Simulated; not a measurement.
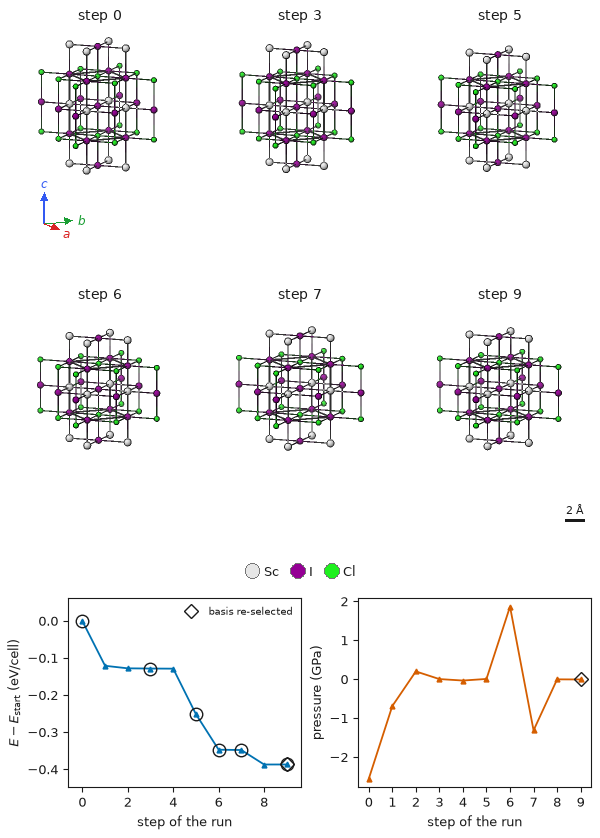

Frames of a relaxation of a crystal of ScI2Cl (a generated structure, set up in P4/mmm), marked on the history of the run. Style: ball-and-stick. Shown: the cell of the calculation, slightly off an axis.

These are results of an electronic-structure code, DFT PBE, scalar-relativistic, plane waves, PAW, not measurements. Set-up: plane-wave cutoff 420 eV; k-point mesh 10 × 10 × 8; occupations gaussian; smearing width 0.1 eV; collinear spin; cell and atoms relaxed; force threshold 0.01 eV/Å; at most 80 steps.

What happens along the run?

Over 8 accepted moves (9 points after the start) the energy falls by 0.387 eV per cell of the calculation. All forces vanish by symmetry, so only the cell relaxes. Pressure: −2.56 GPa at the start and 0.00 GPa at the end. The SCF was repeated once at an unchanged geometry on a basis and grid sized afresh for the cell, which shifted the energy by 0.1 meV per cell of the calculation at most. No atom moves by more than 0.005 Å relative to the cell. The drawn cell changes as follows: a = b 4.583 → 4.826 Å (+5.3 %), c 6.498 → 5.682 Å (−12.6 %); the volume changes by −3.0 %. Near-neighbour distances that change, for instance: I–Sc 3.249 → 2.841 Å, Cl–I 3.249 → 2.841 Å, I–Sc 3.241 → 3.413 Å, Cl–I 3.241 → 3.413 Å. The space group stays P4/mmm (No. 123). Energy changes below include the shifts from bases selected anew. From step 0 to 3: volume −10.2 %, energy −0.128 eV per cell of the calculation. From step 3 to 5: volume +2.2 %, energy −0.123 eV per cell of the calculation. From step 5 to 6: energy −95.7 meV per cell of the calculation. From step 6 to 7: volume +13.2 %, energy −0.9 meV per cell of the calculation. From step 7 to 9: volume −6.5 %, energy −38.9 meV per cell of the calculation.

| step | E − E(0), meV/atom | pressure, GPa | volume, Å³/atom | note |
| --- | --- | --- | --- | --- |
| 0 | 0.00 | -2.56 | 34.127 |  |
| 1 | -30.18 | -0.69 | 31.356 |  |
| 2 | -31.90 | 0.20 | 30.444 |  |
| 3 | -32.04 | 0.01 | 30.632 |  |
| 4 | -32.12 | -0.03 | 30.675 |  |
| 5 | -62.79 | 0.01 | 31.302 |  |
| 6 | -86.72 | 1.87 | 31.273 |  |
| 7 | -86.95 | -1.31 | 35.386 |  |
| 8 | -96.69 | 0.00 | 33.091 |  |
| 9 | -96.67 | 0.00 | 33.091 | same geometry, new basis |

Cost: the PBE cell relaxation behind this (4 atoms in its input) needed 14 min of wall time on one thread of Arm Neoverse V2, with a peak memory of 0.86 GiB. The command was `dft run input.yaml --threads 1 --pin off --max-ram 2048MiB --backend cpu --events-out ev --progress --plain --runs-dir out`. The host was shared, so the time is rough. The program was a development build.
